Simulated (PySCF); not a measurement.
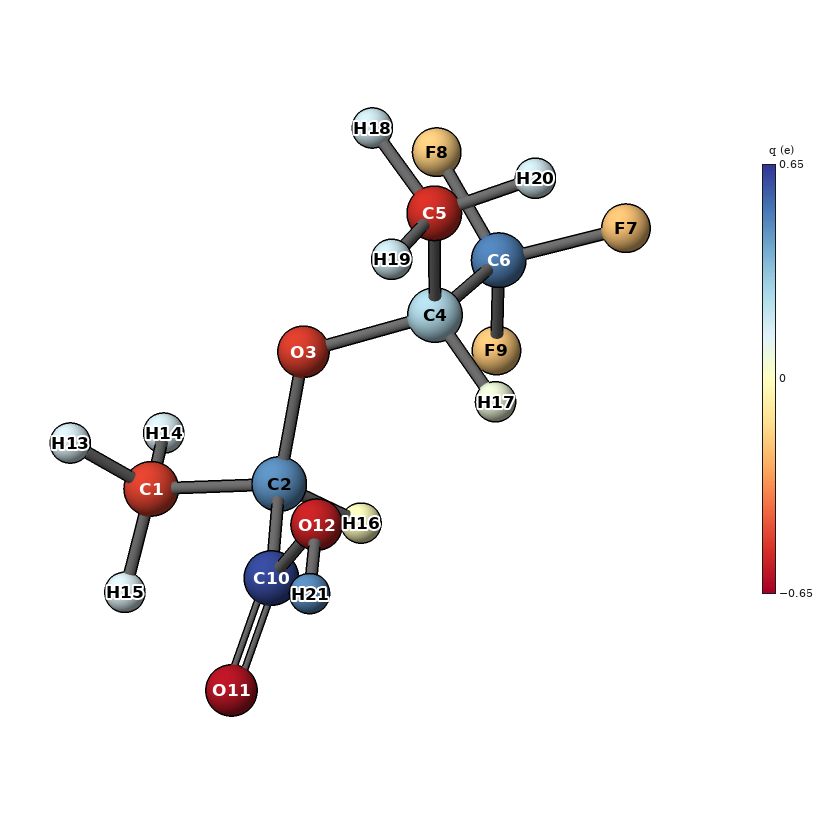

Atoms are coloured by their ESP-fitted charges. Computed geometry: PBE0-D3(BJ)/def2-SVP optimisation. No frequency run is at hand to confirm it as a minimum. Properties computed with PBE0/pcSseg-1 in dichloromethane (IEF-PCM) (PySCF 2.14.0).

Give the ESP-fitted charges atom by atom.

```json
{"atom": "C1", "value (e)": "−0.48"}
{"atom": "C2", "value (e)": "0.45"}
{"atom": "O3", "value (e)": "−0.49"}
{"atom": "C4", "value (e)": "0.24"}
{"atom": "C5", "value (e)": "−0.51"}
{"atom": "C6", "value (e)": "0.48"}
{"atom": "F7", "value (e)": "−0.20"}
{"atom": "F8", "value (e)": "−0.17"}
{"atom": "F9", "value (e)": "−0.19"}
{"atom": "C10", "value (e)": "0.60"}
{"atom": "O11", "value (e)": "−0.58"}
{"atom": "O12", "value (e)": "−0.55"}
{"atom": "H13", "value (e)": "0.14"}
{"atom": "H14", "value (e)": "0.14"}
{"atom": "H15", "value (e)": "0.13"}
{"atom": "H16", "value (e)": "0.00"}
{"atom": "H17", "value (e)": "0.06"}
{"atom": "H18", "value (e)": "0.16"}
{"atom": "H19", "value (e)": "0.16"}
{"atom": "H20", "value (e)": "0.16"}
{"atom": "H21", "value (e)": "0.45"}
```

Time and hardware: the PBE0/pcSseg-1 NMR shielding run behind this (21 atoms in its input) needed 66 s of wall time on one thread (processor not recorded).
